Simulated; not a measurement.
# What SrZrO3 (model cell, started as cubic perovskite with Zr in the octahedra) distorts into

Aim: this structure of SrZrO3 (model cell, started as cubic perovskite with Zr in the octahedra) is to be tested for unstable modes, and one is followed downhill.

Program: an electronic-structure code. Level of theory: DFT PBEsol, scalar-relativistic, plane waves, PAW; PAW set soft_1. Results are calculated unless marked as measured.

The structure was built from a prototype and need not be the compound's stable phase.

## (1) Set-up

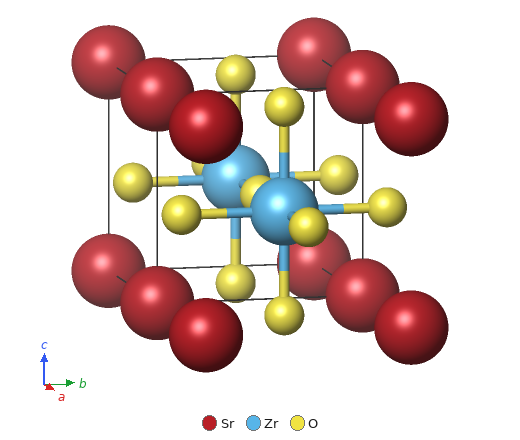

The starting structure, seen slightly off an axis (strontium red, zirconium blue, oxygen yellow). 2×1×1 cells are drawn. Some periodic images of atoms are drawn too.

## (2) The dispersion

The cell comes from relaxations at this level that are not shown. Stability and thermal properties need the whole zone. Linear response on a 4×4×4 q mesh gives force constants as far as a supercell of that size would, and the tensors from the zone-centre run are typed in so that the long-range dipole term is interpolated apart.

Input file input.yaml:

```yaml
crystal:
  lattice:
    - [4.1298466918, 0.0, 0.0]
    - [0.0, 4.1298466918, 0.0]
    - [0.0, 0.0, 4.1298466918]
  atoms:
    - { symbol: Sr, position: [0.0, 0.0, 0.0] }
    - { symbol: Zr, position: [0.5, 0.5, 0.5] }
    - { symbol: O, position: [0.5, 0.5, 0.0] }
    - { symbol: O, position: [0.5, 0.0, 0.5] }
    - { symbol: O, position: [0.0, 0.5, 0.5] }
kpoints:
  mp_grid: { grid: [8, 8, 8] }
hamiltonian:
  xc: pbesol
  pseudopotentials: { kind: paw, paw: { folder: soft_1 }, xc_functional: pbe }
scf:
  occupations: { method: fixed }
output:
  eigenvalues: true
phonons:
  method: dfpt
  qmesh: [4, 4, 4]
  temperatures: { t_max: 1000, t_step: 50 }
  qpath:
    path:
      - [[0.0, 0.0, 0.0], [0.0, 0.5, 0.0], [0.5, 0.5, 0.0], [0.0, 0.0, 0.0], [0.5, 0.5, 0.5], [0.0, 0.5, 0.0]]
      - [[0.5, 0.5, 0.5], [0.5, 0.5, 0.0]]
    npoints: 10
  non_analytic_term:
    high_frequency_dielectric_tensor: [[4.6311, 0.0, 0.0], [0.0, 4.6311, 0.0], [0.0, 0.0, 4.6311]]
    born_effective_charges:
      - { species: Sr, tensor: [[2.5774, 0.0, 0.0], [0.0, 2.5774, 0.0], [0.0, 0.0, 2.5774]] }
      - { species: Zr, tensor: [[6.0041, 0.0, 0.0], [0.0, 6.0041, 0.0], [0.0, 0.0, 6.0041]] }
      - { species: O, tensor: [[-1.8583, 0.0, 0.0], [0.0, -1.8583, 0.0], [0.0, 0.0, -4.8648]] }
      - { species: O, tensor: [[-1.8583, 0.0, 0.0], [0.0, -4.8648, 0.0], [0.0, 0.0, -1.8583]] }
      - { species: O, tensor: [[-4.8648, 0.0, 0.0], [0.0, -1.8583, 0.0], [0.0, 0.0, -1.8583]] }
    source: "zone-centre run at this cell"
```

Launch:

```
dft run input.yaml --threads 4 --pin off --max-ram 16384MiB --backend cpu --events-out ev --progress --plain --runs-dir out
```

Numbers of over 12 decimals in the logs are rounded to 6 here.

Log:

```text
Engine: dft, aarch64-unknown-linux-gnu
Pseudopotentials: kind: paw
Pseudopotential: Sr, paw, valence charge 10, recommended cutoff 420 eV (normal), soft_1/Sr.paw
Pseudopotential: Zr, paw, valence charge 12, recommended cutoff 420 eV (normal), soft_1/Zr.paw
Pseudopotential: O, paw, valence charge 6, recommended cutoff 420 eV (normal), soft_1/O.paw
Functional definition: PBEsol
  exchange = pbesol_x
  correlation = pbesol_c
Crystal: 5 atoms, lattice volume = 70.437 Å³
Basis set: ecut = 420 eV, 1357 PW (Γ), exchange–correlation on 60×60×60 points (8 copies of the dense FFT grid, shifted against one another)
Bands: 25, of which v1, the nominal top of the filled ones, is band 20 counted from 1 (19 counted from 0)
Symmetry: 48 space group operations
k-points: 35 of 512
Non-local potential: Sr, projectors of the file, l = 0: 3, l = 1: 2, l = 2: 2
Non-local potential: Zr, projectors of the file, l = 0: 3, l = 1: 2, l = 2: 2, l = 3: 1
Non-local potential: O, projectors of the file, l = 0: 2, l = 1: 2, l = 2: 1
PAW form: soft (Blöchl's): semilocal exchange-correlation on the pseudo side does not see the compensation charge
PAW frozen core: Sr, regenerated for the run's functional, and the local potential with it (the file was generated under x = pbe(κ = 0.804, μ = 0.219515), c = pbe(β = 0.066725))
PAW frozen core: Zr, regenerated for the run's functional, and the local potential with it (the file was generated under x = pbe(κ = 0.804, μ = 0.219515), c = pbe(β = 0.066725))
PAW frozen core: O, regenerated for the run's functional, and the local potential with it (the file was generated under x = pbe(κ = 0.804, μ = 0.219515), c = pbe(β = 0.066725))
PAW one-centre angular grid: Sr, 110 points (default); XC on 64 Gauss nodes
PAW one-centre angular grid: Zr, 590 points (default); XC on 64 Gauss nodes
PAW one-centre angular grid: O, 110 points (default); XC on 64 Gauss nodes
Initial density: superposition of atomic densities (chi_scale 0.1, normalization cell, long waves kept (reshape's long-wave potential 0.00 eV rms))
Initial wavefunctions: pseudopotential atomic-orbital guess
Functional: x = pbesol(κ = 0.804, μ = 0.123457), c = pbesol(β = 0.046)
SCF iter   1: F=—  HF=-9312.569570 eV  |F-HF|=—  |Δ(HF+E_count)|=         —  Δρ=5.72e-2  dr2=1.54e0  ethr=3.10e-3  ⟨swp⟩=5.6  Hψ=4092  notcnv=0  defer=76
preconditioner: auto → Resta (q_TF=auto, 2.483 Å⁻¹)  ε∞=3.7  [insulator: Δε(μ)=2.670 eV  Ē_g=16.218 eV  n_scr=18 (ndim 8)  ℏωp=26.5 eV  f_vac=0.000  ε∞_Penn≈3.7]
SCF iter   2: F=—  HF=-9312.370894 eV  |F-HF|=—  |Δ(HF+E_count)|=   1.99e-1  Δρ=2.55e-2  dr2=4.20e-1  ethr=3.10e-3  ⟨swp⟩=3.1  Hψ=1828  notcnv=0  defer=84
SCF iter   3: F=—  HF=-9312.351373 eV  |F-HF|=—  |Δ(HF+E_count)|=   1.95e-2  Δρ=1.37e-2  dr2=8.99e-2  ethr=1.05e-3  ⟨swp⟩=2.5  Hψ=1440  notcnv=0  defer=91
SCF iter   4: F=—  HF=-9312.357301 eV  |F-HF|=—  |Δ(HF+E_count)|=   5.93e-3  Δρ=2.67e-3  dr2=3.30e-3  ethr=2.25e-4  ⟨swp⟩=2.6  Hψ=1594  notcnv=0  defer=95
SCF iter   5: F=—  HF=-9312.359463 eV  |F-HF|=—  |Δ(HF+E_count)|=   2.16e-3  Δρ=2.93e-4  dr2=5.13e-5  ethr=8.25e-6  ⟨swp⟩=2.5  Hψ=1611  notcnv=0  defer=97
SCF iter   6: F=—  HF=-9312.359524 eV  |F-HF|=—  |Δ(HF+E_count)|=   6.04e-5  Δρ=7.41e-5  dr2=5.62e-6  ethr=1.28e-7  ⟨swp⟩=2.2  Hψ=1498  notcnv=0  defer=91
SCF iter   7: F=—  HF=-9312.359529 eV  |F-HF|=—  |Δ(HF+E_count)|=   5.62e-6  Δρ=1.77e-5  dr2=2.63e-7  ethr=1.41e-8  ⟨swp⟩=2.2  Hψ=1342  notcnv=0  defer=82
SCF iter   8: F=—  HF=-9312.359530 eV  |F-HF|=—  |Δ(HF+E_count)|=   5.54e-7  Δρ=2.40e-6  dr2=2.84e-9  ethr=6.58e-10  ⟨swp⟩=2.2  Hψ=1428  notcnv=0  defer=68
SCF iter   9: F=—  HF=-9312.359530 eV  |F-HF|=—  |Δ(HF+E_count)|=   2.72e-9  Δρ=4.13e-7  dr2=1.05e-10  ethr=7.09e-12  ⟨swp⟩=2.3  Hψ=1555  notcnv=0  defer=68
SCF iter  10: F=-9312.359530 eV  HF=-9312.359530 eV  |F-HF|=1.82e-12  |Δ(HF+E_count)|=  3.09e-11  Δρ=5.50e-8  dr2=1.35e-12  ethr=1.00e-12  ⟨swp⟩=15.5  Hψ=6608  notcnv=0
SCF 1 converged in 10 iterations: F = -9312.359530 eV  dr2 = 1.35e-12
  greatest PAW one-centre occupation: 0.997 electrons in one spin orbital (limit 2), on the Zr atom at site 1 (counted from 0), in its partial waves of l = 0
NSCF: frozen V_eff on 35 k-points
NSCF: frozen V_eff on 125 k-points
DFPT response loops at q = (0, 0, 0) (fractional): preconditioner auto → none (the input reference at scf.mixing.eps_inf says where Resta's filter doesn't serve); β = 0.50; Broyden in place of MSR1
NSCF: frozen V_eff on 400 k-points
DFPT response loops at q = (0, 0, 0.25) (fractional): preconditioner auto → Resta (q_TF=auto, 2.483 Å⁻¹)  ε∞=4.3 (no band partly filled); β = 1.00, the filter's whole step (`scf.mixing.beta` (0.50) is not read by the response loops at its default; to damp them type it under 1.00, their step now; it binds the ground state too); Broyden in place of MSR1
NSCF: frozen V_eff on 250 k-points
DFPT response loops at q = (0, 0, -0.5) (fractional): mixed as the last ones told, above
NSCF: frozen V_eff on 640 k-points
DFPT response loops at q = (0, 0.25, 0.25) (fractional): mixed as the last ones told, above
NSCF: frozen V_eff on 400 k-points
DFPT response loops at q = (0, 0.25, -0.5) (fractional): mixed as the last ones told, above
NSCF: frozen V_eff on 250 k-points
DFPT response loops at q = (0, -0.5, -0.5) (fractional): mixed as the last ones told, above
NSCF: frozen V_eff on 1024 k-points
DFPT response loops at q = (0.25, 0.25, 0.25) (fractional): preconditioner auto → none (the input reference at scf.mixing.eps_inf says where Resta's filter doesn't serve); β = 0.50; Broyden in place of MSR1
NSCF: frozen V_eff on 640 k-points
DFPT response loops at q = (0.25, 0.25, -0.5) (fractional): preconditioner auto → Resta (q_TF=auto, 2.483 Å⁻¹)  ε∞=4.3 (no band partly filled); β = 1.00, the filter's whole step (`scf.mixing.beta` (0.50) is not read by the response loops at its default; to damp them type it under 1.00, their step now; it binds the ground state too); Broyden in place of MSR1
NSCF: frozen V_eff on 400 k-points
DFPT response loops at q = (0.25, -0.5, -0.5) (fractional): mixed as the last ones told, above
NSCF: frozen V_eff on 250 k-points
DFPT response loops at q = (-0.5, -0.5, -0.5) (fractional): preconditioner auto → none (the input reference at scf.mixing.eps_inf says where Resta's filter doesn't serve); β = 0.50; Broyden in place of MSR1
SCF converged after 10 iterations
Free energy (F): -9312.359530 eV
Harris-Foulkes:  -9312.359530 eV  (|F-HF|=1.82e-12)
Internal energy: -9312.359530 eV  (E = F + TS)
E sigma→0 (E₀):  -9312.359530 eV
Fermi energy:    9.033473 eV
--- Per-component energies (eV) ---
  E_band       = -169.887649
  E_kinetic    = 1056.531374
  E_local      = -2266.153362  (includes V_loc(G=0)·N_el)
  E_nonlocal   = 465.341637
  E_hartree    = 727.745161
  E_xc         = -542.580185
  E_vxc        = -613.924485  (∫ρ·V_xc dr)
  E_paw        = -6019.765130  (= ΣΔE_a)
  E_vpaw       = -267.175417  (= ΣTr[D̂ρ^β])
  E_aug_tail   = 0.002301  (compensation charges beyond the density's cutoff)
  E_ewald      = -2733.887259
  E_core_change = 0.405933  (= ΣΔE_core)
  E_smearing   = -0.000000  (= −TS)
  E_closure    = 0.000000  (closes the sum)
  Σ components = -9312.359530   (vs F -9312.359530, Δ=0.00e0)
--- Band table (eV; the first three rows and the last of 35) ---
  k-point 0: bands = [... 16 lower, 8.0039, 8.7720, 8.7720, 8.7720, 12.3463, 12.3463, 12.3463, 13.5476, ... 1 higher]
  k-point 1: bands = [... 16 lower, 7.8931, 8.2608, 8.7316, 8.7316, 12.4022, 12.7166, 12.7166, 13.8837, ... 1 higher]
  k-point 2: bands = [... 16 lower, 7.5184, 7.6487, 8.6749, 8.6749, 12.5489, 13.5882, 13.5882, 14.5580, ... 1 higher]
  k-point 34: bands = [... 16 lower, 5.5257, 9.0335, 9.0335, 9.0335, 15.1527, 15.1527, 15.1527, 16.4013, ... 1 higher]
--- Phonons (Γ-DFPT): 4 representative perturbations + reference (Σ response iterations 12) ---
  ASR residual: 1.432e-4 → 0.000e0 eV/Å²; symmetrization residual: 3.539e-6 eV/Å²
  ASR residual per site (eV/Å²): 1.43e-4 9.54e-5 8.52e-6 8.52e-6 8.52e-6
  Γ frequencies (cm⁻¹): -85.23 -85.23 -85.23 0.00 0.00 0.00 88.16 88.16 88.16 191.57 191.57 191.57 565.36 565.36 565.36
--- Phonons (arbitrary-q DFPT): 10 irreducible q on the 4×4×4 mesh ---
  q = [0.0000, 0.0000, 0.0000] (star 1, of the zone-centre solve; hermiticity 4.30e-7, symmetrization 1.31e-13): -85.23 -85.23 -85.23 0.00 0.00 0.00 88.16 88.16 88.16 191.57 191.57 191.57 565.36 565.36 565.36
  q = [0.0000, 0.0000, 0.2500] (star 6, 9 solved perturbations in 1560 linear systems a pass and spin channel, the states on 200 of 512 k-point pairs; hermiticity 2.25e-7, symmetrization 3.14e-14): -52.56 -52.56 48.22 48.22 112.58 122.35 146.43 146.43 171.10 197.92 197.92 373.92 561.50 561.50 771.99
  q = [0.0000, 0.0000, -0.5000] (star 3, 9 solved perturbations in 975 linear systems a pass and spin channel, the states on 125 of 512 k-point pairs; hermiticity 1.99e-7, symmetrization 3.16e-14): 30.71 30.71 56.56 56.56 138.10 146.28 162.51 162.51 209.82 226.49 226.49 407.61 557.25 557.25 779.25
  q = [0.0000, 0.2500, 0.2500] (star 12, 9 solved perturbations in 2460 linear systems a pass and spin channel, the states on 320 of 512 k-point pairs; hermiticity 2.69e-7, symmetrization 1.94e-14): -87.77 -39.38 10.00 72.88 108.41 138.79 160.29 175.50 199.61 245.05 283.61 374.70 557.71 594.31 792.99
  q = [0.0000, 0.2500, -0.5000] (star 12, 15 solved perturbations on 200 of 512 k-point pairs; hermiticity 2.01e-7, symmetrization 9.04e-15): -106.77 -8.90 31.55 46.87 121.82 149.25 184.78 188.00 226.26 288.84 308.04 396.36 553.53 599.05 803.87
  q = [0.0000, -0.5000, -0.5000] (star 3, 9 solved perturbations in 975 linear systems a pass and spin channel, the states on 125 of 512 k-point pairs; hermiticity 1.91e-7, symmetrization 1.89e-14): -171.50 -53.70 -53.70 58.62 135.82 179.97 179.97 226.07 226.07 356.69 356.69 372.49 549.43 612.54 821.64
  q = [0.2500, 0.2500, 0.2500] (star 8, 4 solved perturbations in 1376 linear systems a pass and spin channel, the states on 512 of 512 k-point pairs; hermiticity 2.02e-7, symmetrization 4.08e-14): -97.77 -73.10 -73.10 54.03 54.03 72.18 224.62 235.12 235.12 294.82 294.82 371.70 589.79 589.79 811.82
  q = [0.2500, 0.2500, -0.5000] (star 12, 9 solved perturbations in 2460 linear systems a pass and spin channel, the states on 320 of 512 k-point pairs; hermiticity 1.87e-7, symmetrization 4.49e-14): -125.11 -90.98 -69.31 44.51 46.26 75.33 227.75 244.50 293.73 313.06 314.71 385.35 585.17 599.11 823.36
  q = [0.2500, -0.5000, -0.5000] (star 6, 9 solved perturbations in 1560 linear systems a pass and spin channel, the states on 200 of 512 k-point pairs; hermiticity 1.69e-7, symmetrization 6.84e-15): -177.15 -112.74 -112.74 56.65 56.65 58.90 241.33 293.71 293.71 353.15 353.15 362.42 586.18 607.27 837.78
  q = [-0.5000, -0.5000, -0.5000] (star 1, 4 solved perturbations in 350 linear systems a pass and spin channel, the states on 125 of 512 k-point pairs; hermiticity 8.18e-8, symmetrization 3.48e-14): -182.74 -182.74 -182.74 55.62 55.62 55.62 317.63 317.63 317.63 351.93 351.93 351.93 601.90 601.90 850.54
  sum rule: each row above includes the acoustic sum rule's correction from the zone centre's row sums; it moved no ω² by more than (0.67 cm⁻¹)²
  mesh force constants: q→R imaginary residual 1.35e-18; ASR residual 1.432e-4 → 0.000e0 eV/Å²; symmetrization residual 2.132e-14 eV/Å²
  interpolated dispersion: 63 rows × 15 modes
  density of states and harmonic sums: on the 16×16×16 q-mesh, interpolated from the force constants of a 4×4×4 supercell (with the dipole–dipole term of supplied tensors)
  largest difference from the sums on the solved wave vectors: F 2.67e-3 eV, S 1.34e-5 and C_V 9.10e-6 eV/K
  zero-point energy: 0.238334 eV/cell   skipped modes (ω ≤ 0): 386, of them read as no rigid motion or as one in doubt: 383 (2.330e0 modes/cell left out, lowest -182.74 cm⁻¹)   left out of the sums: 1.55e-1 of the cell's modes: C_V's classical limit lies that fraction below 3 k_B per atom; for a crystal, a wire or a layer, F and S can be off by more, and a phonons.interpolated_qmesh denser along its periods is the remedy for the sampling
```

The job ended after 12 min (4 threads of Arm Neoverse V1, shared host; peak memory 2.2 GiB).

Numbers from this step:

```yaml
gap_on_the_k_mesh: 3.313 eV
volume_per_atom: 14.09 Å³
sum_rule_residual_before_enforcement: 1.43e-4 eV/Å²
lowest_frequency_on_the_path: -182.7 cm⁻¹
point_group: m-3m
highest_frequency_on_the_path_or_at_a_solved_wavevector: 850.5 cm⁻¹
highest_optical_mode_at_the_zone_centre_no_lo_to_term: 565.4 cm⁻¹
lowest_optical_zone_centre_mode: -85.23 cm⁻¹
lowest_mode_on_the_q_mesh_acoustic_modes_at_gamma_apart: -182.7 cm⁻¹
```

Frequencies (cm⁻¹) solved at each irreducible wavevector; negative means imaginary. Frequencies by wavevector, by row:

| q in reciprocal lattice units | star | mode 1 | mode 2 | mode 3 | mode 4 | mode 13 | mode 14 | mode 15 |
| --- | --- | --- | --- | --- | --- | --- | --- | --- |
| 0 0 0 | 1 | -85.2 | -85.2 | -85.2 | 0 | 565.4 | 565.4 | 565.4 |
| 0 0 0.25 | 6 | -52.6 | -52.6 | 48.2 | 48.2 | 561.5 | 561.5 | 772 |
| 0 0 -0.5 | 3 | 30.7 | 30.7 | 56.6 | 56.6 | 557.2 | 557.2 | 779.2 |
| 0 0.25 0.25 | 12 | -87.8 | -39.4 | 10 | 72.9 | 557.7 | 594.3 | 793 |
| 0 0.25 -0.5 | 12 | -106.8 | -8.9 | 31.6 | 46.9 | 553.5 | 599 | 803.9 |
| 0 -0.5 -0.5 | 3 | -171.5 | -53.7 | -53.7 | 58.6 | 549.4 | 612.5 | 821.6 |
| 0.25 0.25 0.25 | 8 | -97.8 | -73.1 | -73.1 | 54 | 589.8 | 589.8 | 811.8 |
| 0.25 0.25 -0.5 | 12 | -125.1 | -91 | -69.3 | 44.5 | 585.2 | 599.1 | 823.4 |
| 0.25 -0.5 -0.5 | 6 | -177.2 | -112.7 | -112.7 | 56.6 | 586.2 | 607.3 | 837.8 |
| -0.5 -0.5 -0.5 | 1 | -182.7 | -182.7 | -182.7 | 55.6 | 601.9 | 601.9 | 850.5 |

Interpolated from a 4×4×4 q mesh, with the LO-TO term (at Γ the limit along the path; where Γ stands inside the path, tables give the limit on arrival). Phonon branches along the path, in cm⁻¹:

| point | branch 1 | branch 2 | branch 3 | branch 4 | branch 12 | branch 13 | branch 14 | branch 15 |
| --- | --- | --- | --- | --- | --- | --- | --- | --- |
| Γ | -85 | -85 | 0 | 0 | 343 | 565 | 565 | 760 |
| X | 31 | 31 | 57 | 57 | 408 | 557 | 557 | 779 |
| M | -172 | -54 | -54 | 59 | 372 | 549 | 612 | 822 |
| Γ | -85 | -85 | 0 | 0 | 343 | 565 | 565 | 760 |
| R | -183 | -183 | -183 | 56 | 352 | 602 | 602 | 850 |
| X | 31 | 31 | 57 | 57 | 408 | 557 | 557 | 779 |
| jump to R | -183 | -183 | -183 | 56 | 352 | 602 | 602 | 850 |
| M | -172 | -54 | -54 | 59 | 372 | 549 | 612 | 822 |

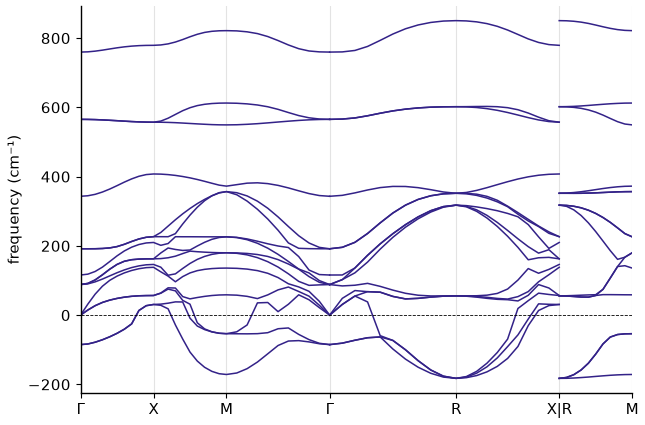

Phonon branches along the path.

Symmetry leaves 10 wavevectors to solve. The lowest mode among them, the acoustic zeros apart, lies at q = (-0.5, -0.5, -0.5) and is imaginary, 182.7i cm⁻¹, so the energy falls along it.

## (3) The mode frozen in, largest atomic shift 0 Å

The mode followed lies at q = (0.25, -0.5, -0.5) with frequency 177.1i cm⁻¹, one of the unstable modes though not the softest. At small amplitude the distorted cell has space group no. 140 by a symmetry search on the positions. The undistorted cell that holds it gives the zero of energy on the same k mesh.

System of this step: SrZrO3 (model cell, started as cubic perovskite with Zr in the octahedra). Symmetry: Pm-3m, No. 221, cubic system. The conventional cell has a = 4.130 Å, b = 4.130 Å, c = 4.130 Å, α = 90.00°, β = 90.00°, γ = 90.00°. Nearest to Sr lie 12 O at 2.92 Å. Nearest to Zr lie 6 O at 2.06 Å. Nearest to O lie 2 Zr at 2.06 Å and 4 Sr at 2.92 Å. Nearest to O lie 2 Zr at 2.06 Å and 4 Sr at 2.92 Å. Farther neighbours and most contacts between anions are not listed.

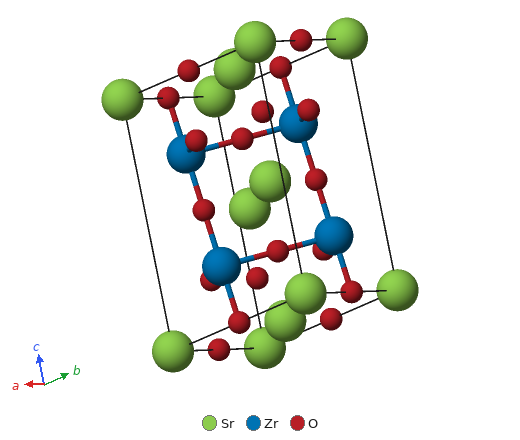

The cell of this step (strontium green, zirconium blue, oxygen red). Some periodic images of atoms are drawn too.

Input file input.yaml:

```yaml
crystal:
  lattice:
    - [0.0, -4.1298466918, -4.1298466918]
    - [0.0, -4.1298466918, 4.1298466918]
    - [-8.2596933836, -4.1298466918, 0.0]
  atoms:
    - { symbol: Sr, position: [0.25, 0.25, 0.5] }
    - { symbol: Sr, position: [0.75, 0.75, 0.5] }
    - { symbol: Sr, position: [0.0, 0.0, 1.0] }
    - { symbol: Sr, position: [0.5, 0.5, 1.0] }
    - { symbol: Zr, position: [0.375, 0.875, 0.25] }
    - { symbol: Zr, position: [0.875, 0.375, 0.25] }
    - { symbol: Zr, position: [0.125, 0.625, 0.75] }
    - { symbol: Zr, position: [0.625, 0.125, 0.75] }
    - { symbol: O, position: [0.125, 0.125, 0.25] }
    - { symbol: O, position: [0.625, 0.625, 0.25] }
    - { symbol: O, position: [0.875, 0.875, 0.75] }
    - { symbol: O, position: [0.375, 0.375, 0.75] }
    - { symbol: O, position: [0.625, 0.125, 0.25] }
    - { symbol: O, position: [0.125, 0.625, 0.25] }
    - { symbol: O, position: [0.375, 0.875, 0.75] }
    - { symbol: O, position: [0.875, 0.375, 0.75] }
    - { symbol: O, position: [0.5, 0.0, 0.0] }
    - { symbol: O, position: [0.0, 0.5, 0.0] }
    - { symbol: O, position: [0.25, 0.75, 0.5] }
    - { symbol: O, position: [0.75, 0.25, 0.5] }
kpoints:
  mp_grid: { grid: [4, 4, 4] }
hamiltonian:
  xc: pbesol
  pseudopotentials: { kind: paw, paw: { folder: soft_1 }, xc_functional: pbe }
scf:
  occupations: { method: gaussian, width: 0.02 }
output:
  forces: true
  stress: true
  eigenvalues: true
```

Log:

```text
[...]
Crystal: 20 atoms, lattice volume = 281.749 Å³
Basis set: ecut = 420 eV, 5563 PW (Γ), exchange–correlation on 80×80×128 points (8 copies of the dense FFT grid, shifted against one another)
Bands: 100, of which v1, the nominal top of the filled ones, is band 80 counted from 1 (79 counted from 0)
Symmetry: 64 space group operations
[...]
k-points: 13 of 64
[...]
k-point 0: bands = [... 76 lower, 8.7721, 8.7721, 8.9980, 8.9980, 12.3463, 12.3463, 12.3463, 12.7953, ... 9 higher]
  k-point 1: bands = [... 76 lower, 8.8767, 8.8767, 8.9734, 9.0232, 12.4022, 12.7166, 12.7166, 12.7171, ... 9 higher]
  k-point 2: bands = [... 76 lower, 8.9634, 9.0336, 9.0336, 9.0337, 12.5488, 12.5488, 13.5882, 13.5882, ... 9 higher]
  k-point 12: bands = [... 76 lower, 8.5549, 8.5549, 8.8531, 8.8531, 13.1276, 13.1276, 14.6596, 14.6596, ... 9 higher]
[key lines of the parts left out:]
SCF converged after 9 iterations
Free energy (F): -37249.437731 eV
Fermi energy:    10.689964 eV
P = ⅓ Tr σ = 0.0058 GPa (0.058 kbar)
```

Wall time 8.6 s (4 threads); peak memory 1 GiB; 34 s of CPU time.

This step gave:

- pressure: 0.005798 GPa
- energy from the undistorted cell: 0 meV/atom

At this level the gap is 3.31 eV on the k-mesh of the self-consistent run, which can miss the band edges.

(Continued in part 2 of 3.)

[Logs are printed without paths, hosts, clocks, repeated set-up lines and the standing remarks that a program may print on its own settings, such as how far it seeks lower states.]

[Hosts, paths, dates, database ids (printed as entryN), source tags and the programs' standing remarks are cut or masked in the printed files.]
